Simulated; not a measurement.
C3H8OS (SMILES COC(C)S)

The calculation's input:

```
crystal:
  periodic: [false, false, false]
  atoms:
    - {symbol: C, position_ang: [-1.838584, -0.217577, 0.635503]}
    - {symbol: O, position_ang: [-0.824769, 0.406614, -0.111801]}
    - {symbol: C, position_ang: [0.387505, -0.277097, -0.124615]}
    - {symbol: C, position_ang: [1.255581, 0.343959, -1.190980]}
    - {symbol: S, position_ang: [1.226118, -0.322087, 1.507554]}
    - {symbol: H, position_ang: [-2.050192, -1.224211, 0.250474]}
    - {symbol: H, position_ang: [-2.732299, 0.397299, 0.536180]}
    - {symbol: H, position_ang: [-1.562277, -0.293534, 1.692632]}
    - {symbol: H, position_ang: [0.221474, -1.344371, -0.335583]}
    - {symbol: H, position_ang: [1.440098, 1.394998, -0.959100]}
    - {symbol: H, position_ang: [0.746325, 0.291641, -2.155920]}
    - {symbol: H, position_ang: [2.211446, -0.174311, -1.257625]}
    - {symbol: H, position_ang: [1.539974, 0.983979, 1.527982]}
basis:
  gaussian: {orbitals: def2-TZVPP}
hamiltonian: {xc: pbe0, dispersion: d4}
output: {orbitals: {seedname: orbitals}}
```

Command:

```sh
dft run in.yaml --threads 4 --pin off --events-out ev --progress --plain --max-ram 10444MiB
```

Geometry: PBE0-D4/def2-TZVP.

The calculation used RKS PBE0-D4/def2-TZVPP.

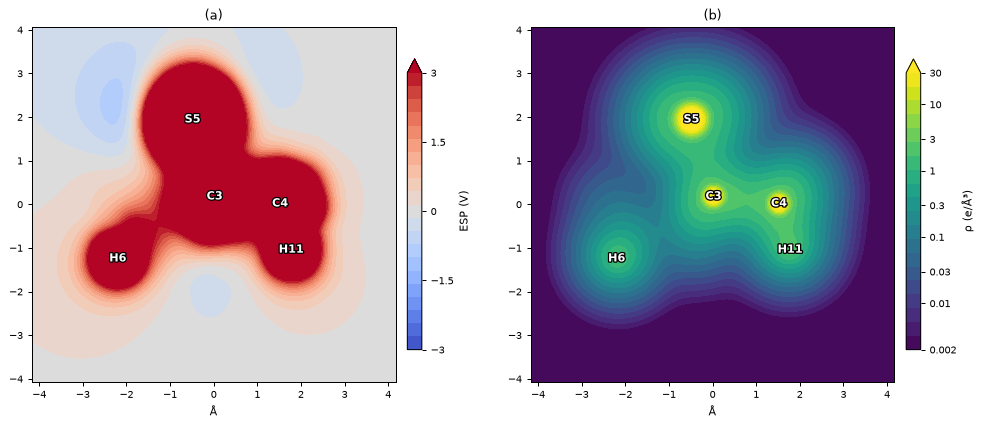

Figure 1. (a) electrostatic potential; (b) total electron density on the plane of atoms C4, C3 and S5.

What does the map show?

Answer. Atoms in the plane: C, S and H. C–C (1.51 Å): the density is about 1.8 e/Å³ at the midpoint. C–S (1.84 Å): ρ is about 1.2 e/Å³ halfway. C–H (1.09 Å): the density is about 2 e/Å³ at the midpoint. In this plane, outside the dense part of the molecule, the potential is most negative (−0.8 V) near S5.

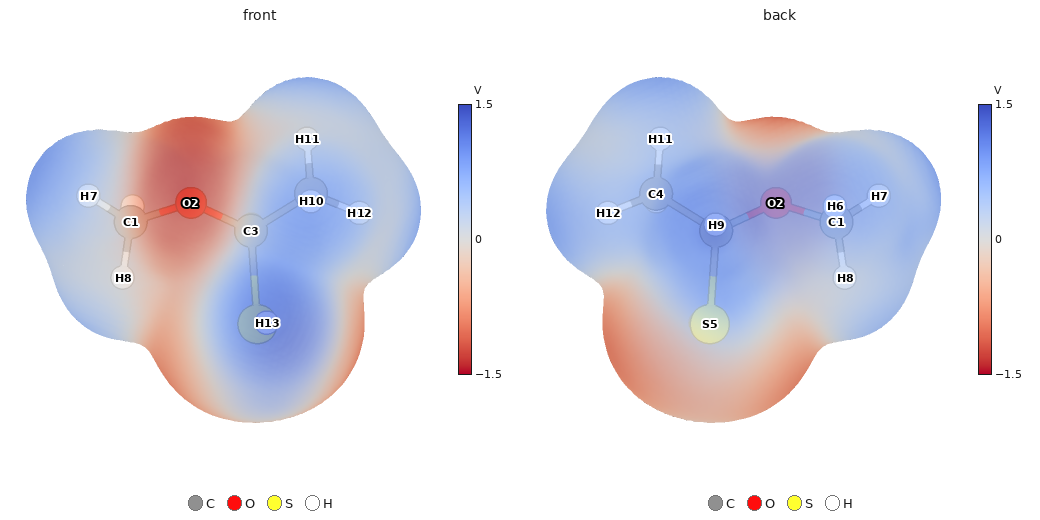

Figure 2. The molecular electrostatic potential painted on the density surface at 0.002 e/bohr³, seen from the front and from behind; red is negative and blue positive.

Describe the electrostatic potential map.

Answer. The most negative region (about −1.2 V) lies over O2, the most positive (about +1.1 V) over H13. O2 is a likely acceptor of a hydrogen bond.

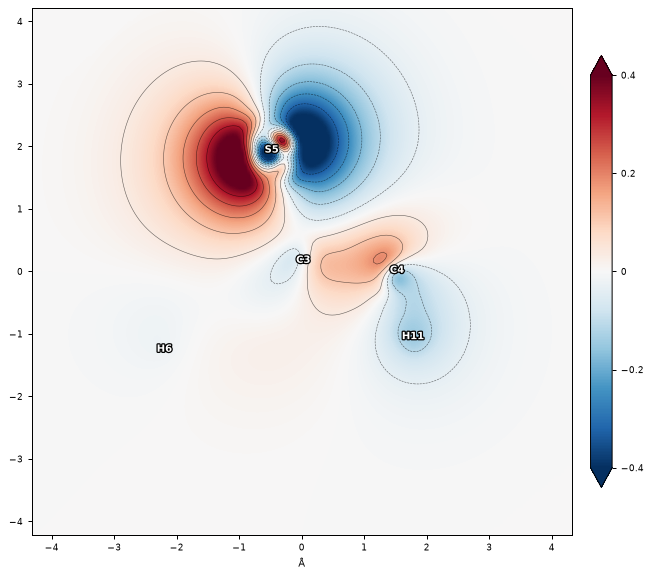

Figure 3. The HOMO on the plane of atoms C4, C3 and S5 (values in Å⁻³ᐟ²; the overall sign is arbitrary).

Describe this orbital and give its energy.

Answer. Its weight (Hirshfeld) is mainly on S5 (about 80 %); largely a lone pair of S5. Its energy is −7.02 eV.

Run time: a run of the PBE0-D4/def2-TZVPP single point behind this (13 atoms in its input) needed 3.3 s on 4 threads of Arm Neoverse V2. The host was shared with other jobs. The program was a development build.
